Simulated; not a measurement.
# W5S10 sheet: levels of theory

Aim: for W5S10 sheet, compare levels of theory; the runs are relaxing the atoms and single point.

Computed with an electronic-structure code (DFT PBE+D3(BJ), scalar-relativistic, plane waves, PAW, and further levels as typed in the inputs, unless a step's input says otherwise).

### Step 1. The structure to begin with

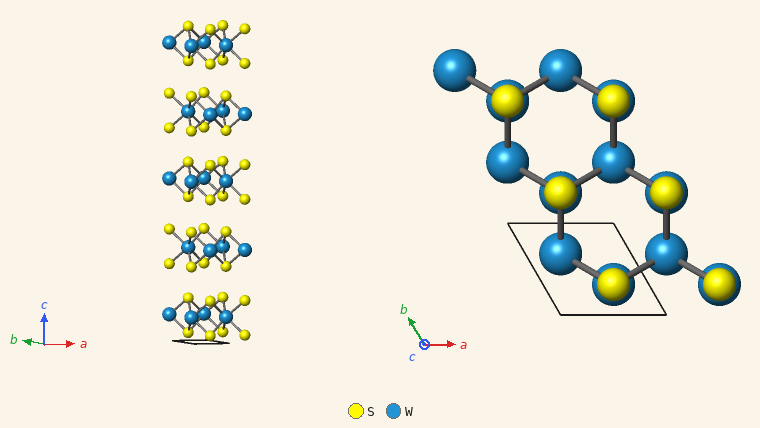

Start, viewed from the side (left, normal up) and from above (right); sulfur yellow, tungsten blue. 2×3×1 cells are drawn.

Structure file:

```cif
data_structure
_symmetry_space_group_name_H-M 'P 1'
_symmetry_Int_Tables_number 1
_cell_length_a 3.1530
_cell_length_b 3.1530
_cell_length_c 45.7800
_cell_angle_alpha 90.000
_cell_angle_beta 90.000
_cell_angle_gamma 120.000
_cell_volume 394.14
loop_
_atom_site_label
_atom_site_type_symbol
_atom_site_fract_x
_atom_site_fract_y
_atom_site_fract_z
_atom_site_occupancy
S1 S 0.66667 0.33333 0.19659 1
W1 W 0.33333 0.66667 0.23089 1
S2 S 0.66667 0.33333 0.26518 1
S3 S 0.33333 0.66667 0.33115 1
W2 W 0.66667 0.33333 0.36544 1
S4 S 0.33333 0.66667 0.39974 1
S5 S 0.66667 0.33333 0.46571 1
W3 W 0.33333 0.66667 0.50000 1
S6 S 0.66667 0.33333 0.53429 1
S7 S 0.33333 0.66667 0.60026 1
W4 W 0.66667 0.33333 0.63456 1
S8 S 0.33333 0.66667 0.66885 1
S9 S 0.66667 0.33333 0.73482 1
W5 W 0.33333 0.66667 0.76911 1
S10 S 0.66667 0.33333 0.80341 1
```

### Step 2. Relaxing the atoms: W5S10 sheet, no spin

The input, input.yaml:

```yaml
crystal:
  lattice:
    - [3.153, 0.0, 0.0]
    - [-1.5765, 2.7305780981, 0.0]
    - [0.0, 0.0, 45.78]
  atoms:
    - { symbol: S, position: [0.6666666667, 0.3333333333, 0.1965923984] }
    - { symbol: W, position: [0.3333333333, 0.6666666667, 0.2308868502] }
    - { symbol: S, position: [0.6666666667, 0.3333333333, 0.2651813019] }
    - { symbol: S, position: [0.3333333333, 0.6666666667, 0.3311489734] }
    - { symbol: W, position: [0.6666666667, 0.3333333333, 0.3654434251] }
    - { symbol: S, position: [0.3333333333, 0.6666666667, 0.3997378768] }
    - { symbol: S, position: [0.6666666667, 0.3333333333, 0.4657055483] }
    - { symbol: W, position: [0.3333333333, 0.6666666667, 0.5] }
    - { symbol: S, position: [0.6666666667, 0.3333333333, 0.5342944517] }
    - { symbol: S, position: [0.3333333333, 0.6666666667, 0.6002621232] }
    - { symbol: W, position: [0.6666666667, 0.3333333333, 0.6345565749] }
    - { symbol: S, position: [0.3333333333, 0.6666666667, 0.6688510266] }
    - { symbol: S, position: [0.6666666667, 0.3333333333, 0.7348186981] }
    - { symbol: W, position: [0.3333333333, 0.6666666667, 0.7691131498] }
    - { symbol: S, position: [0.6666666667, 0.3333333333, 0.8034076016] }
  periodic: [true, true, false]
scf:
  occupations: { method: gaussian, width: 0.02 }
  n_extra_bands: 6
output:
  forces: true
  stress: false
  write_density: true
  write_potential: true
  elf: true
  volumetric_format: npy
kpoints:
  mp_grid: { grid: [10, 10, 1] }
hamiltonian:
  xc: pbe
  dispersion: d3bj
relax:
  f_tol: 0.01
  max_steps: 100
```

Run with:

```console
$ dft run input.yaml --threads 8 --pin off --max-ram 32768MiB --backend cpu --events-out ev --progress --plain --runs-dir out
```

The program printed (excerpt; [...] marks lines left out):

```text
Warning: crystal.periodic: the lattice vector that does not repeat stood 0.000° off the slab's normal, 45.780 Å along it as the deck builds it. The run solves the slab on a vector along the normal, 79.360 Å long, with every atom where it was (on the deck's vector they left 18.00 Å outside [...]
Warning: RAYON_NUM_THREADS=8 ignored (pool sized by the plan → 8); use --threads N
[...]
scf.n_extra_bands = 6 over 65 filled bands (N_el = 130.0): the run solves 71 bands
[...]
Pseudopotentials: kind: paw
Pseudopotential: S, paw, valence charge 6, recommended cutoff 420 eV (normal), S.paw
Pseudopotential: W, paw, valence charge 14, recommended cutoff 420 eV (normal), W.paw
Functional definition: PBE
[...]
Crystal: 15 atoms, lattice volume = 683.251 Å³
Basis set: ecut = 420 eV, 13225 PW (Γ), exchange–correlation on 48×48×1080 points (8 copies of the dense FFT grid, shifted against one another)
Bands: 71, of which v1, the nominal top of the filled ones, is band 65 counted from 1 (64 counted from 0)
Symmetry: 12 space group operations
Space group: P-6m2 (ITA 187), of the structure as read, at distance tolerance 8.8e-5 Å
k-points: 14 of 100 (time reversal used)
[...]
SCF iter   1: F=—  HF=-60962.933030 eV  |F-HF|=—  |Δ(HF+E_count)|=         —  Δρ=3.37e-3  dr2=8.45e-2  ethr=1.77e-3  ⟨swp⟩=12.0  Hψ=6504  notcnv=0
[...]
relax step   1: F+E_penalty+E_count = -60962.96665576 eV  Δ(F+E_penalty+E_count) = +0.000e0 eV  max|allowed force component| = 1.602e-1 eV/Å  Δτ_max = 0.0000 Å  (8 SCF iters, dr2 threshold 2.50e-6 eV, accepted)
[...]
  atom   7  S     -0.00000000    -0.00000000    -0.00042921
  atom   8  W      0.00000000     0.00000000     0.00000000
[...]
--- Band table (eV; the first three rows and the last of 14) ---
[...]
--- Relaxed structure (7 steps of the walk, 7 accepted, 0 SCFs on fresh bases) ---
  F+E_penalty+E_count = -60962.97956356 eV   max|allowed force component| = 1.104e-3 eV/Å
  cell:  # Å, volume = 683.2509 Å³
    - [3.1529999999813314, 0.0, 0.0]
    - [-1.5764999999906657, 2.7305780981161676, 0.0]
    - [0.0, 0.0, 79.360000004992]
  atoms:
    - { symbol: S, position: [0.6666666666666667, 0.33333333333333337, 0.11542950219003288] }
    - { symbol: W, position: [0.3333333333333333, 0.6666666666666666, 0.13531178693653814] }
    - { symbol: S, position: [0.6666666666666667, 0.33333333333333337, 0.1551691850971736] }
    - { symbol: S, position: [0.3333333333333333, 0.6666666666666666, 0.19205790131280565] }
    - { symbol: W, position: [0.6666666666666667, 0.33333333333333337, 0.21190662590458678] }
    - { symbol: S, position: [0.3333333333333333, 0.6666666666666666, 0.2317546130641986] }
    - { symbol: S, position: [0.6666666666666667, 0.33333333333333337, 0.2685847996263072] }
    - { symbol: W, position: [0.3333333333333333, 0.6666666666666666, 0.288432459659276] }
    - { symbol: S, position: [0.6666666666666667, 0.33333333333333337, 0.30828011969224484] }
    - { symbol: S, position: [0.3333333333333333, 0.6666666666666666, 0.3451103062543535] }
    - { symbol: W, position: [0.6666666666666667, 0.33333333333333337, 0.36495829341396524] }
    - { symbol: S, position: [0.3333333333333333, 0.6666666666666666, 0.38480701800574635] }
    - { symbol: S, position: [0.6666666666666667, 0.33333333333333337, 0.42169573422137857] }
    - { symbol: W, position: [0.3333333333333333, 0.6666666666666666, 0.4415531323820139] }
    - { symbol: S, position: [0.6666666666666667, 0.33333333333333337, 0.4614354171285192] }
```

Run time: 36 s. Hardware: 8 threads of Intel Xeon 6975P-C (Granite Rapids), shared host; peak memory 2.5 GiB.

The steps of the relaxation:

| step | energy from step 1 (eV/cell) | largest force component (eV/Å) |
| --- | --- | --- |
| 1 | 0.0000 | 0.1602 |
| 2 | -0.0046 | 0.1497 |
| 3 | -0.0113 | 0.0670 |
| 4 | -0.0126 | 0.0283 |
| 5 | -0.0129 | 0.0021 |
| 6 | -0.0129 | 0.0021 |
| 7 | -0.0129 | 0.0011 |

Step 1 is the start.

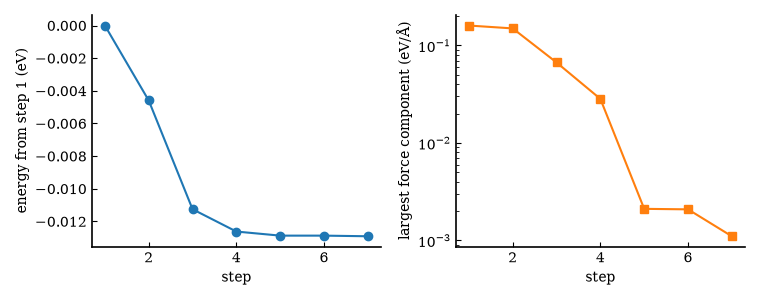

Energy and largest force along the relaxation.

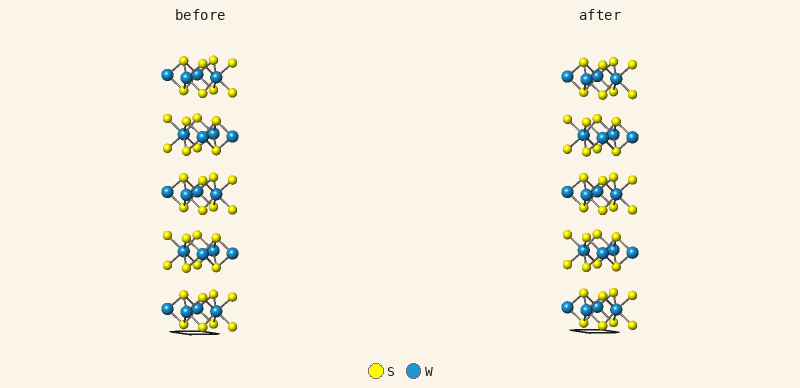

Before and after, at one scale.

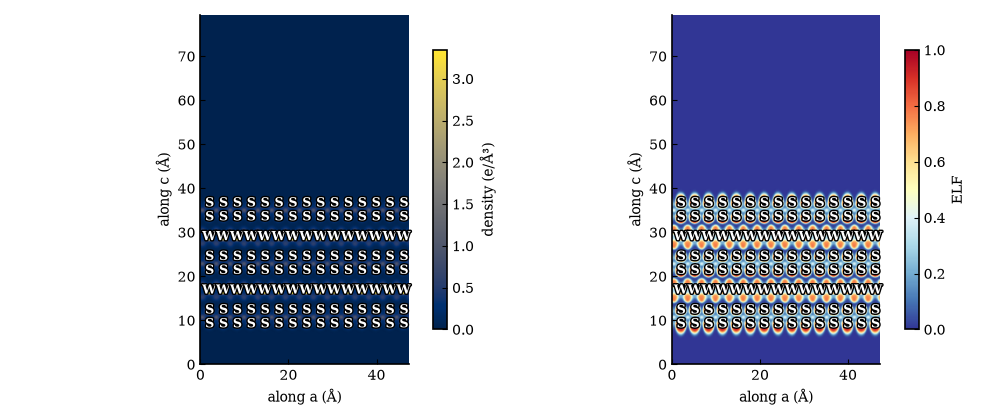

Density (left) and ELF (right) in a lattice plane of the grid's cell (edges 3.15 and 79.36 Å, at 0.333 of the third edge), which holds S and W. Only atoms in the plane are labelled; the density scale stops at 3.34 e/Å³. Both are smooth fields of the valence electrons: close to the nuclei they are not physical.

Outside the cores ELF peaks at 0.96 beside S, off the lines to its neighbours, 0.9 Å from S; 0.87 on the S–W line, 0.8 Å from S; 0.54 between the atoms, 1.8 Å from W.

### Step 3. Single point: LDA

It takes the final geometry of step 2.

The input, input.yaml:

```yaml
crystal:
  lattice:
    - [3.153, 0.0, 0.0]
    - [-1.5765, 2.7305780981, 0.0]
    - [0.0, 0.0, 79.360000005]
  atoms:
    - { symbol: S, position: [0.6666666667, 0.3333333333, 0.1154295022] }
    - { symbol: W, position: [0.3333333333, 0.6666666667, 0.1353117869] }
    - { symbol: S, position: [0.6666666667, 0.3333333333, 0.1551691851] }
    - { symbol: S, position: [0.3333333333, 0.6666666667, 0.1920579013] }
    - { symbol: W, position: [0.6666666667, 0.3333333333, 0.2119066259] }
    - { symbol: S, position: [0.3333333333, 0.6666666667, 0.2317546131] }
    - { symbol: S, position: [0.6666666667, 0.3333333333, 0.2685847996] }
    - { symbol: W, position: [0.3333333333, 0.6666666667, 0.2884324597] }
    - { symbol: S, position: [0.6666666667, 0.3333333333, 0.3082801197] }
    - { symbol: S, position: [0.3333333333, 0.6666666667, 0.3451103063] }
    - { symbol: W, position: [0.6666666667, 0.3333333333, 0.3649582934] }
    - { symbol: S, position: [0.3333333333, 0.6666666667, 0.384807018] }
    - { symbol: S, position: [0.6666666667, 0.3333333333, 0.4216957342] }
    - { symbol: W, position: [0.3333333333, 0.6666666667, 0.4415531324] }
    - { symbol: S, position: [0.6666666667, 0.3333333333, 0.4614354171] }
  periodic: [true, true, false]
scf:
  occupations: { method: gaussian, width: 0.02 }
  n_extra_bands: 8
output:
  eigenvalues: true
kpoints:
  mp_grid: { grid: [10, 10, 1] }
hamiltonian:
  xc: lda
```

Run with:

```console
$ dft run input.yaml --threads 8 --pin off --max-ram 32768MiB --backend cpu --events-out ev --progress --plain --runs-dir out
```

The program printed (excerpt; [...] marks lines left out):

```text
Warning: RAYON_NUM_THREADS=8 ignored (pool sized by the plan → 8); use --threads N
scf.n_extra_bands = 8 over 65 filled bands (N_el = 130.0): the run solves 73 bands
[...]
[... 3 set-up lines as earlier in the session ...]
Functional definition: SPW92
[...]
Crystal: 15 atoms, lattice volume = 683.251 Å³
Basis set: ecut = 420 eV, 13225 PW (Γ)
Bands: 73, of which v1, the nominal top of the filled ones, is band 65 counted from 1 (64 counted from 0)
[... 2 set-up lines as earlier in the session ...]
k-points: 14 of 100 (time reversal used)
[...]
SCF iter   1: F=—  HF=-59358.307309 eV  |F-HF|=—  |Δ(HF+E_count)|=         —  Δρ=6.27e-3  dr2=4.73e-1  ethr=1.77e-3  ⟨swp⟩=12.0  Hψ=6630  notcnv=0
[...]
SCF iter  10: F=-59358.253351 eV  HF=-59358.253351 eV  |F-HF|=4.85e-8  |Δ(HF+E_count)|=   5.70e-8  Δρ=2.03e-6  dr2=7.37e-8  ethr=7.69e-11  ⟨swp⟩=13.1  Hψ=5249  notcnv=0
[...]
SCF converged after 10 iterations
Free energy (F): -59358.253351 eV
[...]
E sigma→0 (E₀):  -59358.253351 eV
Fermi energy:    -4.802739 eV
[...]
--- Band table (eV; the first three rows and the last of 14) ---
[...]
```

Run time: 6.7 s. Hardware: 8 threads of Intel Xeon 6975P-C (Granite Rapids), shared host; peak memory 2.2 GiB.

### Step 4. Single point: PBE

It takes the final geometry of step 2.

Changes to input.yaml since step 3:

```diff
@@ -30,2 +30,2 @@
 hamiltonian:
-  xc: lda
+  xc: pbe
```

Run with:

```console
$ dft run input.yaml --threads 8 --pin off --max-ram 32768MiB --backend cpu --events-out ev --progress --plain --runs-dir out
```

The program printed (excerpt; [...] marks lines left out):

```text
Warning: RAYON_NUM_THREADS=8 ignored (pool sized by the plan → 8); use --threads N
scf.n_extra_bands = 8 over 65 filled bands (N_el = 130.0): the run solves 73 bands
[...]
[... 4 set-up lines as earlier in the session ...]
[...]
Crystal: 15 atoms, lattice volume = 683.251 Å³
Basis set: ecut = 420 eV, 13225 PW (Γ)
Bands: 73, of which v1, the nominal top of the filled ones, is band 65 counted from 1 (64 counted from 0)
[... 2 set-up lines as earlier in the session ...]
k-points: 14 of 100 (time reversal used)
[...]
SCF iter   1: F=—  HF=-60956.809810 eV  |F-HF|=—  |Δ(HF+E_count)|=         —  Δρ=3.31e-3  dr2=7.74e-2  ethr=1.77e-3  ⟨swp⟩=11.9  Hψ=6578  notcnv=0
[...]
SCF iter  10: F=-60956.844897 eV  HF=-60956.844897 eV  |F-HF|=1.84e-8  |Δ(HF+E_count)|=   1.06e-8  Δρ=1.11e-6  dr2=2.33e-8  ethr=7.69e-11  ⟨swp⟩=13.2  Hψ=3494  notcnv=0
[...]
SCF converged after 10 iterations
Free energy (F): -60956.844897 eV
[...]
E sigma→0 (E₀):  -60956.844897 eV
Fermi energy:    -4.531328 eV
[...]
--- Band table (eV; the first three rows and the last of 14) ---
[...]
```

Wall time 6.1 s (8 threads of Intel Xeon 6975P-C (Granite Rapids), shared host); peak memory 2.2 GiB.

(Continued in part 2 of 2.)
